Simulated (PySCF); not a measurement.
## Run report: C7H2F4, NMR shielding calculation

System: C7H2F4.
Method: GIAO PBE0/pcSseg-1 NMR shielding, non-relativistic, gas phase (PySCF 2.14.0).

The geometry comes from this level: GFN2-xTB. Figures and captions count atoms from 1; the log counts them from 0 in places.

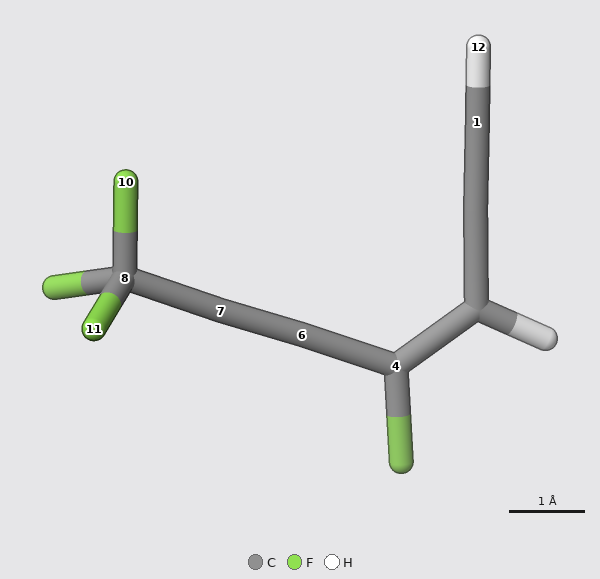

Fig. 1: The structure (stick view, seen at a tilt; atoms are numbered from 1 in the order of the input).

## The input
```
{"job": {"kind": "nmr", "xc": "PBE0", "basis": "pcSseg-1"}, "charge": 0, "multiplicity": 1}
C      2.887984     0.124477    -0.511267
C      2.210387    -0.616303     0.149874
C      1.453907    -1.501901     0.930062
C      0.125742    -1.385387     1.080781
F     -0.547679    -2.267394     1.842973
C     -0.664322    -0.380661     0.489334
C     -1.371889     0.462235     0.000992
C     -2.179866     1.503953    -0.612861
F     -3.119608     1.001622    -1.427632
F     -1.433363     2.340652    -1.350882
F     -2.817705     2.252857     0.299192
H      3.473919     0.774546    -1.090048
H      1.978105    -2.308210     1.424573
```

The first line tells a small driver script what to run in PySCF; the rest is the geometry in Å.

Hardware: 1 CPU thread, shared host.

Run as:
```bash
OMP_NUM_THREADS=1 python <driver script> task.json out
```

## Output
```
coarse grid: 13192 points
cycle   1  E = -666.1116636030  dE =  2.090e+00  |g| = 1.043e+00  |ddm| = 4.206e+00
cycle   2  E = -665.8928403093  dE =  2.188e-01  |g| = 1.566e+00  |ddm| = 2.348e+00
cycle   3  E = -666.3028331608  dE = -4.100e-01  |g| = 1.383e-01  |ddm| = 1.401e+00
cycle   4  E = -666.3055528058  dE = -2.720e-03  |g| = 9.712e-02  |ddm| = 2.085e-01
cycle   5  E = -666.3077877153  dE = -2.235e-03  |g| = 2.554e-02  |ddm| = 7.831e-02
cycle   6  E = -666.3079244348  dE = -1.367e-04  |g| = 8.159e-03  |ddm| = 2.749e-02
cycle   7  E = -666.3079394824  dE = -1.505e-05  |g| = 2.619e-03  |ddm| = 8.142e-03
cycle   8  E = -666.3079410854  dE = -1.603e-06  |g| = 6.924e-04  |ddm| = 2.843e-03
final grid: 135616 points
cycle   9  E = -666.4008107722  dE = -4.882e-05  |g| = 6.750e-03  |ddm| = 8.266e-02
cycle  10  E = -666.4008047416  dE =  6.031e-06  |g| = 9.569e-03  |ddm| = 1.647e-02
cycle  11  E = -666.4008198331  dE = -1.509e-05  |g| = 1.103e-03  |ddm| = 9.099e-03
cycle  12  E = -666.4008199987  dE = -1.656e-07  |g| = 6.716e-04  |ddm| = 1.359e-03
cycle  13  E = -666.4008201006  dE = -1.020e-07  |g| = 2.079e-04  |ddm| = 5.461e-04
cycle  14  E = -666.4008201088  dE = -8.229e-09  |g| = 7.691e-05  |ddm| = 1.933e-04
cycle  15  E = -666.4008201100  dE = -1.132e-09  |g| = 2.096e-05  |ddm| = 7.201e-05
cycle  16  E = -666.4008201101  dE = -9.550e-11  |g| = 8.113e-06  |ddm| = 1.920e-05
```

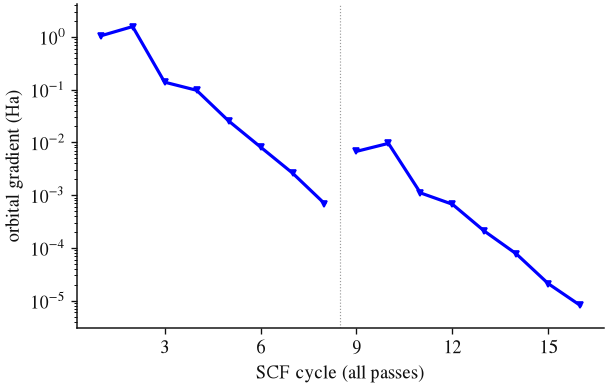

Fig. 2: Convergence of the self-consistent field: orbital gradient against the SCF cycle. The dotted line marks the change from a coarse to the final integration grid. The first 8 cycles use a coarse grid, the final grid takes over at cycle 9, and the field converges after 16 cycles in all.

```
converged SCF energy = -666.4008201101

GIAO shielding tensors (ppm)
atom      isotropic    diamagn.    paramagn.     s11        s22        s33       span
  0 C       82.837     261.677    -178.840     27.410     37.130    183.973    156.562
  1 C      107.345     254.208    -146.863      8.137     17.341    296.557    288.420
  2 C       73.379     257.124    -183.746    -28.607     95.027    153.716    182.323
  3 C       25.648     250.594    -224.946    -73.523     68.612     81.855    155.378
  4 F      274.145     474.536    -200.391    204.186    274.436    343.814    139.628
  5 C      102.866     253.424    -150.558     21.669     24.736    262.193    240.524
  6 C       92.717     255.580    -162.863     22.011     40.393    215.748    193.738
  7 C       62.554     247.689    -185.135     52.870     66.689     68.104     15.234
  8 F      234.024     472.106    -238.081    147.463    217.621    336.988    189.525
  9 F      232.500     476.002    -243.502    146.792    213.665    337.043    190.251
 10 F      233.981     471.807    -237.826    147.415    217.518    337.010    189.595
 11 H       28.212      35.358      -7.145     24.560     25.297     34.780     10.220
 12 H       25.506      26.580      -1.074     22.380     25.985     28.154      5.774
```

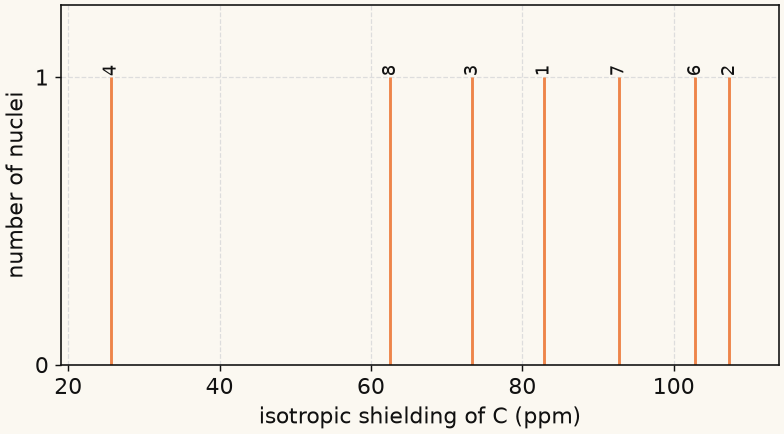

Fig. 3: Isotropic shieldings of the carbon nuclei in this fixed geometry, labelled by atom number; shielding grows to the right, so chemical shift grows to the left. The least shielded is C4 (25.6 ppm), the most shielded C2 (107.3 ppm).

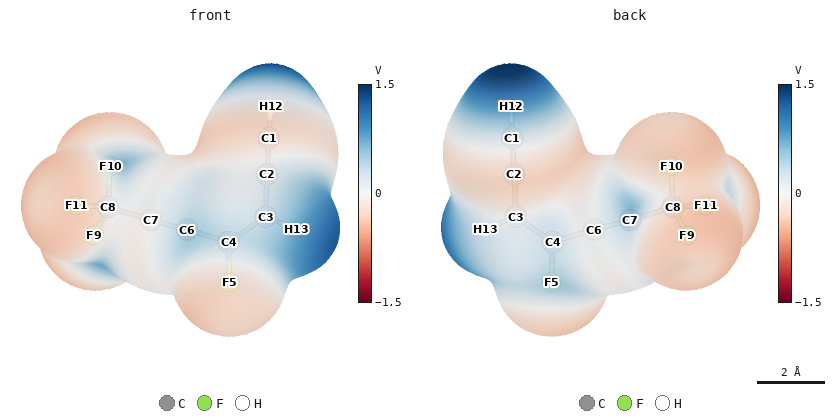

Fig. 4: The electrostatic potential painted on the density surface at 0.001 e/bohr³, seen at a tilt and from behind; red is negative and blue positive. Its dipole moment is 2.45 D.

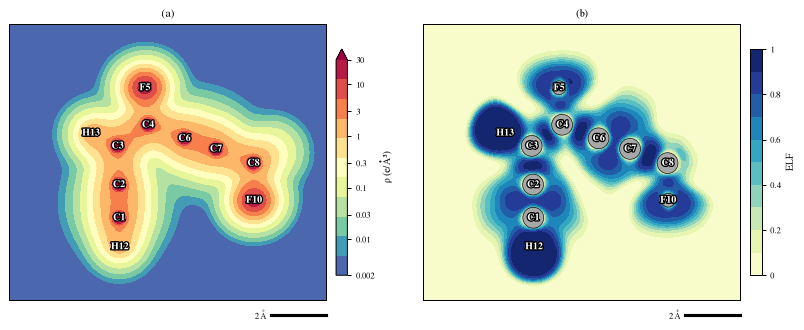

Fig. 5: (a) electron density; (b) ELF on the plane of atoms C3, C4 and C6. Grey discs, where drawn, cover atomic cores. The section cuts through C, F and H sites. C–C (1.34 Å): ρ at the midpoint is about 2.3 e/Å³; the ELF peaks at about 0.95 between the atoms; a double or triple bond.

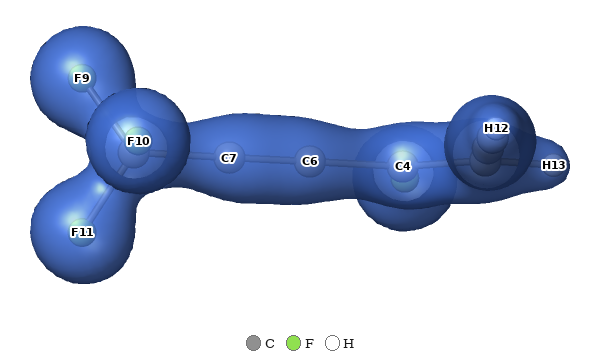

Fig. 6: Isosurface of the total electron density at 1 e/Å³ (blue), seen from the side. At this value the surface is in one piece. On the grid the lowest density along these lines, outside the cores, is 2.7 e/Å³ (C–C, 1.20 Å), 1.9 e/Å³ (C–F, 1.34 Å), 2 e/Å³ (C–H, 1.05 Å) and 2.3 e/Å³ (C–C, 1.34 Å).

## Key numbers

| quantity | value |
| --- | --- |
| outcome | converged |
| total energy | −666.400820 hartree |
| HOMO | −7.50 eV |
| LUMO | −2.47 eV |
| dipole moment | 2.45 D |
| isotropic shielding, C | 25.6 to 107.3 ppm |
| isotropic shielding, F | 232.5 to 274.1 ppm |
| isotropic shielding, H | 25.5 to 28.2 ppm |
| wall time | 36 s |
| peak memory | 0.94 GiB |

Hardware used: one thread of Arm Neoverse V2. The machine was shared with other jobs.
